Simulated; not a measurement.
Molecular dynamics, with input and output: SiH₄Cl (part 1 of 5)

System: SiH₄Cl, multiplicity 2.
Method: UKS B3LYP/cc-pVDZ.

It belongs to a series of runs on one base structure; here: dynamics from the highest image of the converged band. Figures and captions count atoms from 1; the log counts them from 0 in places.

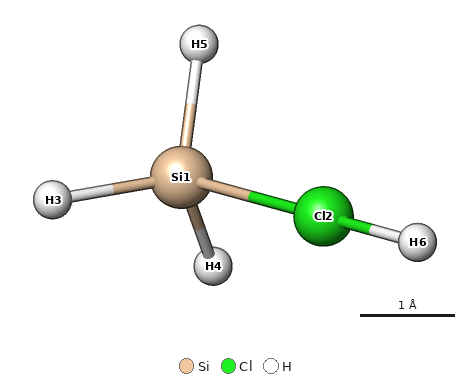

**Figure 1.** The structure as given in the input (ball-and-stick view, seen at a tilt; atoms are numbered from 1 in the order of the input).

### Results in brief

- outcome: finished
- mean temperature over the second half: 856 K
- trajectory: 200 steps, 100 fs
- ensemble: nve
- temperature in the input: 100.0 K
- time step: 0.5 fs
- potential energy (last step): −20464.8503 eV
- mean-field energy (last step): −20464.8503 eV
- ⟨S²⟩ (last step): 0.752
- largest force (length of the vector) (last step): 0.495 eV/Å
- hardware: 1 thread of Intel Xeon (Sapphire Rapids), 32 GiB of memory available, shared host
- wall time: 5.5 min
- peak memory: 0.15 GiB

### Remarks

So short a trajectory is not equilibrated.

### Input
```yaml
crystal:
  periodic: [false, false, false]
  atoms:
    - { symbol: Si, position_ang: [-0.000391, 0.0, -0.00421] }
    - { symbol: Cl, position_ang: [-0.001766, 0.0, 2.369426] }
    - { symbol: H, position_ang: [1.425293, 0.0, -0.44356] }
    - { symbol: H, position_ang: [-0.712176, 1.234095, -0.447029] }
    - { symbol: H, position_ang: [-0.712176, -1.234095, -0.447029] }
    - { symbol: H, position_ang: [0.002616, 0.0, 3.943802] }
magnetization:
  spin_polarized: true
  initial_magnetization: 1
basis:
  gaussian: { orbitals: cc-pVDZ }
hamiltonian:
  xc: b3lyp
md:
  timestep: 0.5
  n_steps: 200
  ensemble: nve
  temperature: 100.0
  initial_velocities: maxwell_boltzmann
  seed: 6893
```

Command:
```bash
dft run input.yaml --threads 1 --pin off --max-ram 2048MiB --backend cpu --events-out ev --progress --plain --runs-dir out
```

### What the program printed
```
Engine: dft, x86_64-unknown-linux-gnu
Functional definition: B3LYP
  parameter a0 = 0.2
  parameter ax = 0.72
  parameter ac = 0.81
  exchange = (1 - a0 - ax)*slater_x + ax*b88_x + a0*exact_x
  correlation = (1 - ac)*vwn_rpa_c + ac*lyp_c
631 factors; integrals over basis functions are off by at most 3.8e-4 eV
mean field evaluation 1: about -20463.7724 eV, gradient 7.1e0 eV
mean field evaluation 2: about -20464.0615 eV, gradient 4.8e0 eV
mean field evaluation 4: about -20464.2259 eV, gradient 5.2e-1 eV
mean field evaluation 8: about -20464.2373 eV, gradient 9.0e-3 eV
mean field evaluation 16: about -20464.2373 eV, gradient 3.6e-5 eV
mean field -20464.23731762 eV, -752.0468502643 hartree, gradient 3.6e-5 eV, S^2 0.761053; 0 other end points of the search recorded, 0 dependent functions left out
the calculation of the forces begins
reference -20464.23756838 eV, -752.0468594794 hartree; 18, 17 occupied and 38, 39 virtual orbitals, 631 factors
md step     0: t =     0.00 fs  T =   100.0 K  F+E_penalty+E_count = -20464.23731762 eV  E_kin = 0.051704 eV  conserved = -20464.18561362 eV  (27 SCF iters)
these checks for a lower state are left out or cut short: starts, cluster_reference, orbital_swaps, neighbouring_geometries, increment
631 factors; integrals over basis functions are off by at most 3.9e-4 eV
mean field -20464.23705729 eV, -752.0468406973 hartree, gradient 1.6e-5 eV, S^2 0.761028; 0 other end points of the search recorded, 0 dependent functions left out
the calculation of the forces begins
reference -20464.23730802 eV, -752.0468499116 hartree; 18, 17 occupied and 38, 39 virtual orbitals, 631 factors
md step     1: t =     0.50 fs  T =    99.5 K  F+E_penalty+E_count = -20464.23705729 eV  E_kin = 0.051445 eV  conserved = -20464.18561203 eV  (24 SCF iters)
[... from here on the SCF iterations and repeated set-up lines of each step are left out, up to the last step ...]
md step     2: t =     1.00 fs  T =    98.0 K  F+E_penalty+E_count = -20464.23625209 eV  E_kin = 0.050645 eV  conserved = -20464.18560689 eV  (24 SCF iters)
md step     3: t =     1.50 fs  T =    95.5 K  F+E_penalty+E_count = -20464.23498406 eV  E_kin = 0.049385 eV  conserved = -20464.18559910 eV  (24 SCF iters)
md step     4: t =     2.00 fs  T =    92.4 K  F+E_penalty+E_count = -20464.23337731 eV  E_kin = 0.047787 eV  conserved = -20464.18558992 eV  (24 SCF iters)
md step     5: t =     2.50 fs  T =    89.0 K  F+E_penalty+E_count = -20464.23157780 eV  E_kin = 0.045997 eV  conserved = -20464.18558083 eV  (24 SCF iters)
md step     6: t =     3.00 fs  T =    85.4 K  F+E_penalty+E_count = -20464.22973008 eV  E_kin = 0.044157 eV  conserved = -20464.18557324 eV  (24 SCF iters)
md step     7: t =     3.50 fs  T =    82.0 K  F+E_penalty+E_count = -20464.22795513 eV  E_kin = 0.042387 eV  conserved = -20464.18556823 eV  (23 SCF iters)
md step     8: t =     4.00 fs  T =    78.8 K  F+E_penalty+E_count = -20464.22633285 eV  E_kin = 0.040766 eV  conserved = -20464.18556642 eV  (23 SCF iters)
md step     9: t =     4.50 fs  T =    76.1 K  F+E_penalty+E_count = -20464.22489223 eV  E_kin = 0.039324 eV  conserved = -20464.18556791 eV  (23 SCF iters)
md step    10: t =     5.00 fs  T =    73.6 K  F+E_penalty+E_count = -20464.22361030 eV  E_kin = 0.038038 eV  conserved = -20464.18557213 eV  (23 SCF iters)
md step    11: t =     5.50 fs  T =    71.3 K  F+E_penalty+E_count = -20464.22242023 eV  E_kin = 0.036842 eV  conserved = -20464.18557815 eV  (22 SCF iters)
md step    12: t =     6.00 fs  T =    68.9 K  F+E_penalty+E_count = -20464.22122644 eV  E_kin = 0.035642 eV  conserved = -20464.18558471 eV  (23 SCF iters)
md step    13: t =     6.50 fs  T =    66.4 K  F+E_penalty+E_count = -20464.21992448 eV  E_kin = 0.034334 eV  conserved = -20464.18559050 eV  (23 SCF iters)
md step    14: t =     7.00 fs  T =    63.5 K  F+E_penalty+E_count = -20464.21842212 eV  E_kin = 0.032828 eV  conserved = -20464.18559431 eV  (23 SCF iters)
md step    15: t =     7.50 fs  T =    60.1 K  F+E_penalty+E_count = -20464.21665837 eV  E_kin = 0.031063 eV  conserved = -20464.18559528 eV  (23 SCF iters)
md step    16: t =     8.00 fs  T =    56.1 K  F+E_penalty+E_count = -20464.21461718 eV  E_kin = 0.029024 eV  conserved = -20464.18559302 eV  (23 SCF iters)
md step    17: t =     8.50 fs  T =    51.7 K  F+E_penalty+E_count = -20464.21233382 eV  E_kin = 0.026746 eV  conserved = -20464.18558767 eV  (23 SCF iters)
md step    18: t =     9.00 fs  T =    47.0 K  F+E_penalty+E_count = -20464.20989256 eV  E_kin = 0.024313 eV  conserved = -20464.18557991 eV  (23 SCF iters)
md step    19: t =     9.50 fs  T =    42.3 K  F+E_penalty+E_count = -20464.20741596 eV  E_kin = 0.021845 eV  conserved = -20464.18557085 eV  (23 SCF iters)
md step    20: t =    10.00 fs  T =    37.7 K  F+E_penalty+E_count = -20464.20504709 eV  E_kin = 0.019485 eV  conserved = -20464.18556189 eV  (23 SCF iters)
md step    21: t =    10.50 fs  T =    33.6 K  F+E_penalty+E_count = -20464.20292761 eV  E_kin = 0.017373 eV  conserved = -20464.18555451 eV  (21 SCF iters)
md step    22: t =    11.00 fs  T =    30.2 K  F+E_penalty+E_count = -20464.20117512 eV  E_kin = 0.015625 eV  conserved = -20464.18554993 eV  (21 SCF iters)
md step    23: t =    11.50 fs  T =    27.7 K  F+E_penalty+E_count = -20464.19986388 eV  E_kin = 0.014315 eV  conserved = -20464.18554886 eV  (26 SCF iters)
md step    24: t =    12.00 fs  T =    26.0 K  F+E_penalty+E_count = -20464.19901244 eV  E_kin = 0.013461 eV  conserved = -20464.18555148 eV  (21 SCF iters)
md step    25: t =    12.50 fs  T =    25.2 K  F+E_penalty+E_count = -20464.19858059 eV  E_kin = 0.013023 eV  conserved = -20464.18555735 eV  (20 SCF iters)
md step    26: t =    13.00 fs  T =    25.0 K  F+E_penalty+E_count = -20464.19847656 eV  E_kin = 0.012911 eV  conserved = -20464.18556549 eV  (21 SCF iters)
md step    27: t =    13.50 fs  T =    25.1 K  F+E_penalty+E_count = -20464.19857302 eV  E_kin = 0.012999 eV  conserved = -20464.18557448 eV  (21 SCF iters)
md step    28: t =    14.00 fs  T =    25.4 K  F+E_penalty+E_count = -20464.19872941 eV  E_kin = 0.013147 eV  conserved = -20464.18558277 eV  (21 SCF iters)
md step    29: t =    14.50 fs  T =    25.6 K  F+E_penalty+E_count = -20464.19881622 eV  E_kin = 0.013227 eV  conserved = -20464.18558897 eV  (21 SCF iters)
md step    30: t =    15.00 fs  T =    25.4 K  F+E_penalty+E_count = -20464.19873700 eV  E_kin = 0.013145 eV  conserved = -20464.18559208 eV  (21 SCF iters)
md step    31: t =    15.50 fs  T =    24.9 K  F+E_penalty+E_count = -20464.19844405 eV  E_kin = 0.012852 eV  conserved = -20464.18559167 eV  (21 SCF iters)
md step    32: t =    16.00 fs  T =    23.9 K  F+E_penalty+E_count = -20464.19794516 eV  E_kin = 0.012357 eV  conserved = -20464.18558795 eV  (21 SCF iters)
md step    33: t =    16.50 fs  T =    22.7 K  F+E_penalty+E_count = -20464.19730031 eV  E_kin = 0.011719 eV  conserved = -20464.18558171 eV  (21 SCF iters)
md step    34: t =    17.00 fs  T =    21.3 K  F+E_penalty+E_count = -20464.19660927 eV  E_kin = 0.011035 eV  conserved = -20464.18557415 eV  (21 SCF iters)
md step    35: t =    17.50 fs  T =    20.2 K  F+E_penalty+E_count = -20464.19599235 eV  E_kin = 0.010426 eV  conserved = -20464.18556670 eV  (21 SCF iters)
md step    36: t =    18.00 fs  T =    19.4 K  F+E_penalty+E_count = -20464.19556803 eV  E_kin = 0.010007 eV  conserved = -20464.18556074 eV  (21 SCF iters)
md step    37: t =    18.50 fs  T =    19.1 K  F+E_penalty+E_count = -20464.19543132 eV  E_kin = 0.009874 eV  conserved = -20464.18555732 eV  (21 SCF iters)
md step    38: t =    19.00 fs  T =    19.5 K  F+E_penalty+E_count = -20464.19563676 eV  E_kin = 0.010080 eV  conserved = -20464.18555707 eV  (21 SCF iters)
md step    39: t =    19.50 fs  T =    20.6 K  F+E_penalty+E_count = -20464.19618880 eV  E_kin = 0.010629 eV  conserved = -20464.18556003 eV  (21 SCF iters)
md step    40: t =    20.00 fs  T =    22.2 K  F+E_penalty+E_count = -20464.19704107 eV  E_kin = 0.011475 eV  conserved = -20464.18556571 eV  (21 SCF iters)
md step    41: t =    20.50 fs  T =    24.2 K  F+E_penalty+E_count = -20464.19810444 eV  E_kin = 0.012531 eV  conserved = -20464.18557313 eV  (21 SCF iters)
md step    42: t =    21.00 fs  T =    26.5 K  F+E_penalty+E_count = -20464.19926212 eV  E_kin = 0.013681 eV  conserved = -20464.18558098 eV  (21 SCF iters)
md step    43: t =    21.50 fs  T =    28.6 K  F+E_penalty+E_count = -20464.20038980 eV  E_kin = 0.014802 eV  conserved = -20464.18558810 eV  (21 SCF iters)
md step    44: t =    22.00 fs  T =    30.5 K  F+E_penalty+E_count = -20464.20137615 eV  E_kin = 0.015783 eV  conserved = -20464.18559322 eV  (21 SCF iters)
md step    45: t =    22.50 fs  T =    32.0 K  F+E_penalty+E_count = -20464.20214205 eV  E_kin = 0.016547 eV  conserved = -20464.18559546 eV  (21 SCF iters)
md step    46: t =    23.00 fs  T =    33.0 K  F+E_penalty+E_count = -20464.20265432 eV  E_kin = 0.017060 eV  conserved = -20464.18559441 eV  (21 SCF iters)
md step    47: t =    23.50 fs  T =    33.5 K  F+E_penalty+E_count = -20464.20293215 eV  E_kin = 0.017342 eV  conserved = -20464.18559019 eV  (21 SCF iters)
md step    48: t =    24.00 fs  T =    33.8 K  F+E_penalty+E_count = -20464.20304508 eV  E_kin = 0.017462 eV  conserved = -20464.18558343 eV  (26 SCF iters)
md step    49: t =    24.50 fs  T =    33.9 K  F+E_penalty+E_count = -20464.20310250 eV  E_kin = 0.017527 eV  conserved = -20464.18557525 eV  (21 SCF iters)
md step    50: t =    25.00 fs  T =    34.2 K  F+E_penalty+E_count = -20464.20323622 eV  E_kin = 0.017669 eV  conserved = -20464.18556702 eV  (21 SCF iters)
md step    51: t =    25.50 fs  T =    34.8 K  F+E_penalty+E_count = -20464.20357856 eV  E_kin = 0.018018 eV  conserved = -20464.18556017 eV  (21 SCF iters)
md step    52: t =    26.00 fs  T =    36.1 K  F+E_penalty+E_count = -20464.20423970 eV  E_kin = 0.018684 eV  conserved = -20464.18555593 eV  (21 SCF iters)
md step    53: t =    26.50 fs  T =    38.2 K  F+E_penalty+E_count = -20464.20528817 eV  E_kin = 0.019733 eV  conserved = -20464.18555513 eV  (21 SCF iters)
md step    54: t =    27.00 fs  T =    41.0 K  F+E_penalty+E_count = -20464.20673815 eV  E_kin = 0.021180 eV  conserved = -20464.18555793 eV  (23 SCF iters)
md step    55: t =    27.50 fs  T =    44.4 K  F+E_penalty+E_count = -20464.20854613 eV  E_kin = 0.022982 eV  conserved = -20464.18556399 eV  (21 SCF iters)
md step    56: t =    28.00 fs  T =    48.4 K  F+E_penalty+E_count = -20464.21061785 eV  E_kin = 0.025046 eV  conserved = -20464.18557223 eV  (24 SCF iters)
md step    57: t =    28.50 fs  T =    52.7 K  F+E_penalty+E_count = -20464.21282455 eV  E_kin = 0.027243 eV  conserved = -20464.18558114 eV  (23 SCF iters)
md step    58: t =    29.00 fs  T =    56.9 K  F+E_penalty+E_count = -20464.21502543 eV  E_kin = 0.029436 eV  conserved = -20464.18558926 eV  (23 SCF iters)
md step    59: t =    29.50 fs  T =    60.9 K  F+E_penalty+E_count = -20464.21709223 eV  E_kin = 0.031497 eV  conserved = -20464.18559520 eV  (24 SCF iters)
md step    60: t =    30.00 fs  T =    64.5 K  F+E_penalty+E_count = -20464.21893137 eV  E_kin = 0.033333 eV  conserved = -20464.18559795 eV  (24 SCF iters)
md step    61: t =    30.50 fs  T =    67.5 K  F+E_penalty+E_count = -20464.22049952 eV  E_kin = 0.034902 eV  conserved = -20464.18559713 eV  (24 SCF iters)
md step    62: t =    31.00 fs  T =    70.0 K  F+E_penalty+E_count = -20464.22180971 eV  E_kin = 0.036217 eV  conserved = -20464.18559302 eV  (24 SCF iters)
md step    63: t =    31.50 fs  T =    72.2 K  F+E_penalty+E_count = -20464.22292713 eV  E_kin = 0.037341 eV  conserved = -20464.18558647 eV  (24 SCF iters)
md step    64: t =    32.00 fs  T =    74.2 K  F+E_penalty+E_count = -20464.22395545 eV  E_kin = 0.038377 eV  conserved = -20464.18557878 eV  (24 SCF iters)
md step    65: t =    32.50 fs  T =    76.3 K  F+E_penalty+E_count = -20464.22501648 eV  E_kin = 0.039445 eV  conserved = -20464.18557138 eV  (24 SCF iters)
md step    66: t =    33.00 fs  T =    78.6 K  F+E_penalty+E_count = -20464.22622720 eV  E_kin = 0.040662 eV  conserved = -20464.18556569 eV  (24 SCF iters)
md step    67: t =    33.50 fs  T =    81.5 K  F+E_penalty+E_count = -20464.22767783 eV  E_kin = 0.042115 eV  conserved = -20464.18556272 eV  (24 SCF iters)
md step    68: t =    34.00 fs  T =    84.8 K  F+E_penalty+E_count = -20464.22941570 eV  E_kin = 0.043853 eV  conserved = -20464.18556298 eV  (24 SCF iters)
md step    69: t =    34.50 fs  T =    88.7 K  F+E_penalty+E_count = -20464.23143677 eV  E_kin = 0.045870 eV  conserved = -20464.18556640 eV  (24 SCF iters)
md step    70: t =    35.00 fs  T =    93.1 K  F+E_penalty+E_count = -20464.23368668 eV  E_kin = 0.048114 eV  conserved = -20464.18557237 eV  (24 SCF iters)
md step    71: t =    35.50 fs  T =    97.7 K  F+E_penalty+E_count = -20464.23607021 eV  E_kin = 0.050490 eV  conserved = -20464.18557985 eV  (26 SCF iters)
md step    72: t =    36.00 fs  T =   102.3 K  F+E_penalty+E_count = -20464.23846768 eV  E_kin = 0.052880 eV  conserved = -20464.18558759 eV  (25 SCF iters)
md step    73: t =    36.50 fs  T =   106.7 K  F+E_penalty+E_count = -20464.24075495 eV  E_kin = 0.055161 eV  conserved = -20464.18559429 eV  (25 SCF iters)
md step    74: t =    37.00 fs  T =   110.7 K  F+E_penalty+E_count = -20464.24282395 eV  E_kin = 0.057225 eV  conserved = -20464.18559886 eV  (25 SCF iters)
md step    75: t =    37.50 fs  T =   114.1 K  F+E_penalty+E_count = -20464.24460022 eV  E_kin = 0.059000 eV  conserved = -20464.18560054 eV  (25 SCF iters)
md step    76: t =    38.00 fs  T =   116.9 K  F+E_penalty+E_count = -20464.24605495 eV  E_kin = 0.060456 eV  conserved = -20464.18559904 eV  (25 SCF iters)
md step    77: t =    38.50 fs  T =   119.2 K  F+E_penalty+E_count = -20464.24720958 eV  E_kin = 0.061615 eV  conserved = -20464.18559462 eV  (25 SCF iters)
md step    78: t =    39.00 fs  T =   121.0 K  F+E_penalty+E_count = -20464.24813217 eV  E_kin = 0.062544 eV  conserved = -20464.18558798 eV  (25 SCF iters)
md step    79: t =    39.50 fs  T =   122.5 K  F+E_penalty+E_count = -20464.24892625 eV  E_kin = 0.063346 eV  conserved = -20464.18558023 eV  (25 SCF iters)
md step    80: t =    40.00 fs  T =   124.1 K  F+E_penalty+E_count = -20464.24971344 eV  E_kin = 0.064141 eV  conserved = -20464.18557267 eV  (25 SCF iters)
md step    81: t =    40.50 fs  T =   125.8 K  F+E_penalty+E_count = -20464.25061307 eV  E_kin = 0.065046 eV  conserved = -20464.18556680 eV  (25 SCF iters)
md step    82: t =    41.00 fs  T =   128.0 K  F+E_penalty+E_count = -20464.25172090 eV  E_kin = 0.066158 eV  conserved = -20464.18556333 eV  (25 SCF iters)
md step    83: t =    41.50 fs  T =   130.6 K  F+E_penalty+E_count = -20464.25309373 eV  E_kin = 0.067530 eV  conserved = -20464.18556328 eV  (25 SCF iters)
md step    84: t =    42.00 fs  T =   133.8 K  F+E_penalty+E_count = -20464.25473803 eV  E_kin = 0.069172 eV  conserved = -20464.18556626 eV  (25 SCF iters)
md step    85: t =    42.50 fs  T =   137.4 K  F+E_penalty+E_count = -20464.25661085 eV  E_kin = 0.071039 eV  conserved = -20464.18557192 eV  (25 SCF iters)
md step    86: t =    43.00 fs  T =   141.3 K  F+E_penalty+E_count = -20464.25862788 eV  E_kin = 0.073049 eV  conserved = -20464.18557916 eV  (25 SCF iters)
md step    87: t =    43.50 fs  T =   145.2 K  F+E_penalty+E_count = -20464.26068092 eV  E_kin = 0.075094 eV  conserved = -20464.18558654 eV  (25 SCF iters)
md step    88: t =    44.00 fs  T =   149.1 K  F+E_penalty+E_count = -20464.26266033 eV  E_kin = 0.077068 eV  conserved = -20464.18559256 eV  (25 SCF iters)
md step    89: t =    44.50 fs  T =   152.6 K  F+E_penalty+E_count = -20464.26447856 eV  E_kin = 0.078883 eV  conserved = -20464.18559592 eV  (25 SCF iters)
md step    90: t =    45.00 fs  T =   155.7 K  F+E_penalty+E_count = -20464.26609049 eV  E_kin = 0.080495 eV  conserved = -20464.18559575 eV  (25 SCF iters)
md step    91: t =    45.50 fs  T =   158.4 K  F+E_penalty+E_count = -20464.26750656 eV  E_kin = 0.081915 eV  conserved = -20464.18559182 eV  (25 SCF iters)
md step    92: t =    46.00 fs  T =   160.9 K  F+E_penalty+E_count = -20464.26879616 eV  E_kin = 0.083212 eV  conserved = -20464.18558457 eV  (26 SCF iters)
md step    93: t =    46.50 fs  T =   163.4 K  F+E_penalty+E_count = -20464.27008054 eV  E_kin = 0.084506 eV  conserved = -20464.18557503 eV  (25 SCF iters)
md step    94: t =    47.00 fs  T =   166.2 K  F+E_penalty+E_count = -20464.27151626 eV  E_kin = 0.085952 eV  conserved = -20464.18556466 eV  (25 SCF iters)
md step    95: t =    47.50 fs  T =   169.7 K  F+E_penalty+E_count = -20464.27327212 eV  E_kin = 0.087717 eV  conserved = -20464.18555507 eV  (25 SCF iters)
md step    96: t =    48.00 fs  T =   174.0 K  F+E_penalty+E_count = -20464.27550344 eV  E_kin = 0.089956 eV  conserved = -20464.18554778 eV  (25 SCF iters)
md step    97: t =    48.50 fs  T =   179.5 K  F+E_penalty+E_count = -20464.27832834 eV  E_kin = 0.092784 eV  conserved = -20464.18554392 eV  (24 SCF iters)
md step    98: t =    49.00 fs  T =   186.2 K  F+E_penalty+E_count = -20464.28180973 eV  E_kin = 0.096266 eV  conserved = -20464.18554406 eV  (24 SCF iters)
md step    99: t =    49.50 fs  T =   194.2 K  F+E_penalty+E_count = -20464.28594638 eV  E_kin = 0.100398 eV  conserved = -20464.18554815 eV  (24 SCF iters)
md step   100: t =    50.00 fs  T =   203.3 K  F+E_penalty+E_count = -20464.29067406 eV  E_kin = 0.105119 eV  conserved = -20464.18555544 eV  (24 SCF iters)
md step   101: t =    50.50 fs  T =   213.4 K  F+E_penalty+E_count = -20464.29587667 eV  E_kin = 0.110312 eV  conserved = -20464.18556478 eV  (24 SCF iters)
md step   102: t =    51.00 fs  T =   224.0 K  F+E_penalty+E_count = -20464.30140501 eV  E_kin = 0.115830 eV  conserved = -20464.18557470 eV  (24 SCF iters)
md step   103: t =    51.50 fs  T =   235.0 K  F+E_penalty+E_count = -20464.30710027 eV  E_kin = 0.121517 eV  conserved = -20464.18558365 eV  (24 SCF iters)
md step   104: t =    52.00 fs  T =   246.1 K  F+E_penalty+E_count = -20464.31281853 eV  E_kin = 0.127228 eV  conserved = -20464.18559027 eV  (24 SCF iters)
md step   105: t =    52.50 fs  T =   257.0 K  F+E_penalty+E_count = -20464.31845252 eV  E_kin = 0.132859 eV  conserved = -20464.18559361 eV  (24 SCF iters)
md step   106: t =    53.00 fs  T =   267.6 K  F+E_penalty+E_count = -20464.32394727 eV  E_kin = 0.138354 eV  conserved = -20464.18559289 eV  (24 SCF iters)
md step   107: t =    53.50 fs  T =   278.0 K  F+E_penalty+E_count = -20464.32930898 eV  E_kin = 0.143720 eV  conserved = -20464.18558867 eV  (24 SCF iters)
md step   108: t =    54.00 fs  T =   288.2 K  F+E_penalty+E_count = -20464.33460242 eV  E_kin = 0.149021 eV  conserved = -20464.18558137 eV  (24 SCF iters)
md step   109: t =    54.50 fs  T =   298.6 K  F+E_penalty+E_count = -20464.33994153 eV  E_kin = 0.154369 eV  conserved = -20464.18557213 eV  (24 SCF iters)
md step   110: t =    55.00 fs  T =   309.3 K  F+E_penalty+E_count = -20464.34547113 eV  E_kin = 0.159909 eV  conserved = -20464.18556243 eV  (24 SCF iters)
md step   111: t =    55.50 fs  T =   320.7 K  F+E_penalty+E_count = -20464.35134361 eV  E_kin = 0.165790 eV  conserved = -20464.18555386 eV  (24 SCF iters)
```
